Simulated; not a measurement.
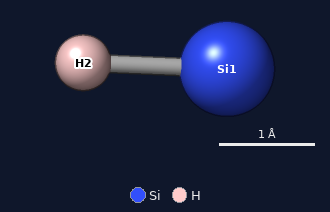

*The starting structure (ball-and-stick view, seen at an oblique angle; atoms are numbered from 1 in the order of the input).*

## Run report: SiH, geometry relaxation

System: SiH, multiplicity 2.
Method: wB97X-V/def2-SVP, UKS.

Figures and captions count atoms from 1; the log counts them from 0 in places.

### Input file
```yaml
crystal:
  periodic: [false, false, false]
  atoms:
    - {symbol: Si, position_ang: [-1.169000, -1.505700, 0.467600]}
    - {symbol: H, position_ang: [-1.874800, -0.288600, 1.067000]}
basis:
  gaussian:
    orbitals: def2-SVP
magnetization:
  spin_polarized: true
  initial_magnetization: 1
hamiltonian:
  xc: {name: wB97X-V}
relax: {}
```

Machine: 1 thread of Arm Neoverse V2, 24 GiB of memory available, shared host.

Launched with:
```bash
dft run run.yaml --threads 1 --pin off --max-ram 3480MiB --events-out events.jsonl --progress --plain --runs-dir runs
```

### Log
```
The last accepted step is kept in runs//last_step.txt (removed where the run ends without a failure and the disk answers)
Functional definition: wB97X-V
  name "wB97X-V"
  parameter omega = 0.3/bohr
  parameter cx = 0.167
  parameter cx1 = 0.603
  parameter cx2 = 1.194
  parameter css0 = 0.556
  parameter css1 = -0.257
  parameter cos0 = 1.219
  parameter cos1 = -1.850
  parameter b = 6.0
  parameter c = 0.01
  exchange = spin_sum(e_x_unif_sr(omega)*poly(b97_u_x, 1 - cx, cx1, cx2)) + cx*exact_x_sr(omega) + exact_x_lr(omega)
  correlation = spin_sum(e_c_pw_same_spin*poly(b97_u_same, css0, css1))
      + integral(e_c_pw_opposite_spin*poly(b97_u_opposite, cos0, cos1)) + vv10(b, c)
224 factors; integrals over basis functions are off by at most 2.2e-4 eV
108 factors; integrals over basis functions are off by at most 1.3e-6 eV
mean field evaluation 1: about -7886.7332 eV, gradient 3.7e0 eV
mean field evaluation 2: about -7886.8729 eV, gradient 9.0e-1 eV
mean field evaluation 4: about -7886.8832 eV, gradient 5.1e-2 eV
mean field evaluation 8: about -7886.8841 eV, gradient 9.0e-4 eV
mean field evaluation 16: about -7886.8841 eV, gradient 6.2e-5 eV
mean field -7886.88407218 eV, -289.8376437305 hartree, gradient 6.2e-5 eV, S^2 0.753641; 1 other end points of the search recorded, 0 dependent functions left out
the calculation of the forces begins
reference -7886.88407151 eV, -289.8376437058 hartree; 8, 7 occupied and 15, 16 virtual orbitals, 224 factors
relax step   1: F+E_penalty+E_count = -7886.88407218 eV  Δ(F+E_penalty+E_count) = +0.000e0 eV  max|allowed force component| = 5.901e-2 eV/Å  Δτ_max = 0.0000 Å  (30 SCF iters, accepted)
these checks for a lower state are left out or cut short: starts, cluster_reference, orbital_swaps, neighbouring_geometries, increment
224 factors; integrals over basis functions are off by at most 2.2e-4 eV
108 factors; integrals over basis functions are off by at most 1.3e-6 eV
mean field -7886.88423945 eV, -289.8376498778 hartree, gradient 2.6e-5 eV, S^2 0.753640; 0 other end points of the search recorded, 0 dependent functions left out
the calculation of the forces begins
reference -7886.88423878 eV, -289.8376498532 hartree; 8, 7 occupied and 15, 16 virtual orbitals, 224 factors
relax step   2: F+E_penalty+E_count = -7886.88423945 eV  Δ(F+E_penalty+E_count) = -1.673e-4 eV  max|allowed force component| = 1.392e-2 eV/Å  Δτ_max = 0.0018 Å  (21 SCF iters, accepted)
these checks for a lower state are left out or cut short: starts, cluster_reference, orbital_swaps, neighbouring_geometries, increment
224 factors; integrals over basis functions are off by at most 2.2e-4 eV
108 factors; integrals over basis functions are off by at most 1.3e-6 eV
mean field -7886.88424943 eV, -289.8376502446 hartree, gradient 1.7e-5 eV, S^2 0.753640; 0 other end points of the search recorded, 0 dependent functions left out
the calculation of the forces begins
reference -7886.88424876 eV, -289.8376502199 hartree; 8, 7 occupied and 15, 16 virtual orbitals, 224 factors
relax step   3: F+E_penalty+E_count = -7886.88424943 eV  Δ(F+E_penalty+E_count) = -9.979e-6 eV  max|allowed force component| = 3.915e-5 eV/Å  Δτ_max = 0.0006 Å  (20 SCF iters, accepted)
224 factors; integrals over basis functions are off by at most 2.2e-4 eV
108 factors; integrals over basis functions are off by at most 1.3e-6 eV
mean field evaluation 32: about -7886.8824 eV, gradient 2.7e-1 eV
```

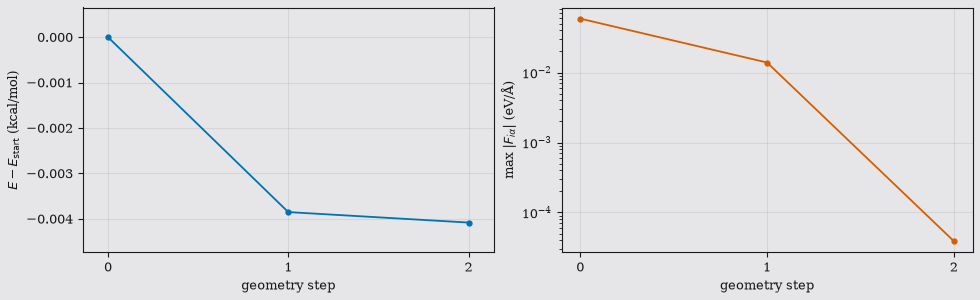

*Progress of the relaxation, step by step (the first geometry is step 0 here and step 1 in the log).*

The energy falls by next to nothing (0.0 kcal/mol) in 2 geometry steps. The largest force component goes from 0.059 to under 0.0001 eV/Å. The atoms keep their places after the best rigid fit (all moves are under 0.005 Å). Distances before and after: Si1–H2 1.529 → 1.534 Å. (Atoms are counted from 1 in the order of the input.)

```
mean field -7886.88424943 eV, -289.8376502446 hartree, gradient 1.7e-5 eV, S^2 0.753640; 2 other end points of the search recorded, 0 dependent functions left out
the calculation of the forces begins
reference -7886.88424876 eV, -289.8376502199 hartree; 8, 7 occupied and 15, 16 virtual orbitals, 224 factors
Total energy: -7886.88424876 eV, -289.8376502199 hartree
Atom 0 at    -1.167894    -1.507608     0.466660 Å, force     0.000023    -0.000039    -0.000019 eV/Å
Atom 1 at    -1.875906    -0.286692     1.067940 Å, force    -0.000023     0.000039     0.000019 eV/Å
Dipole moment:    -0.030920     0.053319     0.026259 e Å
```

### Trajectory as extended XYZ (Å, eV, eV/Å), 3 frames, from step=1 to step=3
```
2
Properties=species:S:1:pos:R:3:forces:R:3 step=1 energy=-7886.88407
Si   -1.1690   -1.5057    0.4676    0.0342  -0.0590  -0.0291
H    -1.8748   -0.2886    1.0670   -0.0342   0.0590   0.0291
2
Properties=species:S:1:pos:R:3:forces:R:3 step=2 energy=-7886.88424
Si   -1.1682   -1.5072    0.4669    0.0081  -0.0139  -0.0069
H    -1.8756   -0.2871    1.0677   -0.0081   0.0139   0.0069
2
Properties=species:S:1:pos:R:3:forces:R:3 step=3 energy=-7886.88425
Si   -1.1679   -1.5076    0.4667    0.0000   0.0000   0.0000
H    -1.8759   -0.2867    1.0679    0.0000   0.0000   0.0000
```

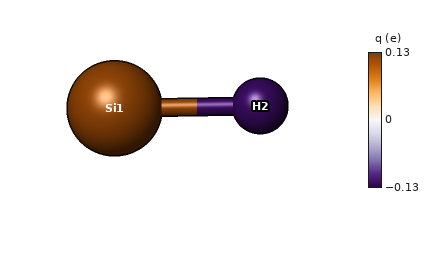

*Mulliken charges, as the colour of each atom (ball-and-stick view, seen at a tilt; atoms are numbered from 1 in the order of the input).*

By element: Si +0.12 and H −0.12 e.

### Results in brief

| quantity | value |
| --- | --- |
| outcome | converged |
| total energy | −289.837650 hartree |
| basis functions | 23 |
| largest force | 0.000 eV/Å |
| ⟨S²⟩ | 0.754 |
| SCF solution under orbital rotations | stable |
| dipole moment | 0.32 D |
| wall time | 4.5 s |
| peak memory | 0.11 GiB |
